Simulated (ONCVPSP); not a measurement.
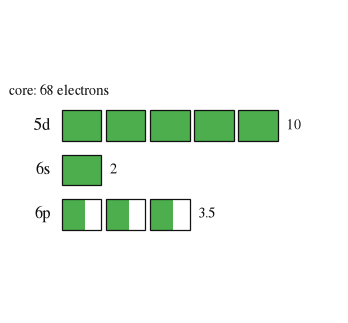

**Figure 1.** The valence shells of the reference configuration: a box for each of the 2l + 1 orbitals, shaded by the share of the shell that is filled, with the electron count at the right.

# Run report: At, pseudopotential generation

- system: astatine (At, Z = 85), core [Xe] 4f14, reference valence 5d10 6s2 6p3.5 (an ion of charge +1.5), valence charge 17.
- method: ONCV potential, BLYP, scalar-relativistic, made with ONCVPSP 4.0.1

## Input file
```
# ATOM AND REFERENCE CONFIGURATION
# atsym  z   nc   nv     iexc    psfile
  At 85.00   12    3  -106131      upf
#
#   n    l    f
    1    0    2.00
    2    0    2.00
    2    1    6.00
    3    0    2.00
    3    1    6.00
    3    2   10.00
    4    0    2.00
    4    1    6.00
    4    2   10.00
    4    3   14.00
    5    0    2.00
    5    1    6.00
    5    2   10.00
    6    0    2.00
    6    1    3.50
#
# PSEUDOPOTENTIAL AND OPTIMIZATION
# lmax
    2
#
#   l,   rc,      ep,       ncon, nbas, qcut
    0    1.45    0.00    4    8    5.20
    1    2.15    0.00    4    7    3.90
    2    1.05    0.00    4    9   10.30
#
# LOCAL POTENTIAL
# lloc, lpopt,  rc(5),   dvloc0
    4    5    1.00    2.00
#
# VANDERBILT-KLEINMAN-BYLANDER PROJECTORs
# l, nproj, debl
    0    2    0.50
    1    2    2.50
    2    2    1.70
#
# MODEL CORE CHARGE
# icmod, fcfact, rcfact
    3    4.75    1.45
#
# LOG DERIVATIVE ANALYSIS
# epsh1, epsh2, depsh
   -3.00    5.00    0.02
#
# OUTPUT GRID
# rlmax, drl
    6.00    0.01
#
# TEST CONFIGURATIONS
# ncnf
    4
# nvcnf
#   n    l    f
    3
    5    2   10.00
    6    0    2.00
    6    1    5.00
#
    3
    5    2   10.00
    6    0    2.00
    6    1    4.00
#
    3
    5    2   10.00
    6    0    2.00
    6    1    3.00
#
    3
    5    2   10.00
    6    0    1.00
    6    1    6.00
#
```

Launched with:
```bash
oncvpsp.x < At.dat > At.out
```

## The program's output (extracts)
```
ONCVPSP  (Optimized Norm-Conservinng Vanderbilt PSeudopotential)
scalar-relativistic version 4.0.1

#   n    l    f        energy (Ha)
    1    0    2.00    -3.5267371E+03
    2    0    2.00    -6.3977390E+02
    2    1    6.00    -5.4401440E+02
    3    0    2.00    -1.5647233E+02
    3    1    6.00    -1.2931753E+02
    3    2   10.00    -1.0293905E+02
    4    0    2.00    -3.7231071E+01
    4    1    6.00    -2.8341941E+01
    4    2   10.00    -1.8461785E+01
    4    3   14.00    -7.6520949E+00
    5    0    2.00    -7.3604336E+00
    5    1    6.00    -4.7959748E+00
    5    2   10.00    -1.9563052E+00
    6    0    2.00    -1.1880104E+00
    6    1    3.50    -6.8167054E-01

Reference configufation results
  iterations    24
  all-electron total energy (Ha)   -2.28683663D+04

Begin loop to  construct optimized pseudo wave functions
and semi-local pseudopoentials for all angular momenta

WARNING wellstate: negative energy specified for n= 7 l=  0
WARNING scattering state with energy  0.25000000
WARNING will be used for the first projector

   Wellstate for l =  0  n =  7
     eigenvalue =   0.2500
     asymptotic potential =   0.7500
     half-point radius =  2.8574

Calculating optimized projector #   1

 for l=   0

    Fraction of norm inside rc  0.216689
    Optimizing pswf for qcut=   5.21 a_B^-1,  ecut=  13.57 Ha

optimize: ERROR ps0norm > uunorm, code will stop
```

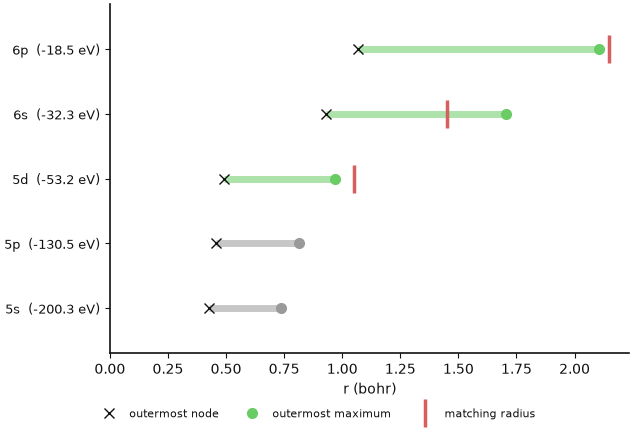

**Figure 2.** Outer shells of the all-electron reference atom: each bar runs from the outermost node (or the nucleus) to the outermost maximum of u(r); the tick is the radius chosen for the pseudo-wave. Shells without a tick have no pseudo-wave of their own. Levels, nodes and maxima are from ld1.x, scalar-relativistic.

- Radii against the shells: 5d: 1.05 bohr, outside the maximum; 6s: 1.45 bohr, between node and maximum; 6p: 2.15 bohr, outside the maximum.

## Outcome

- outcome: ended with an error
- hardware: 1 CPU thread, shared host

## Diagnosis

The generator stopped with the message “optimize: ERROR ps0norm > uunorm, code will stop”. In words: the continuity conditions at rc already need more norm inside rc than the all-electron wave has, so norm conservation cannot be met. It was at work on the s channel when it stopped.

Timing: the ONCVPSP run behind this lasted 0.36 s of wall time on one thread (processor not recorded).
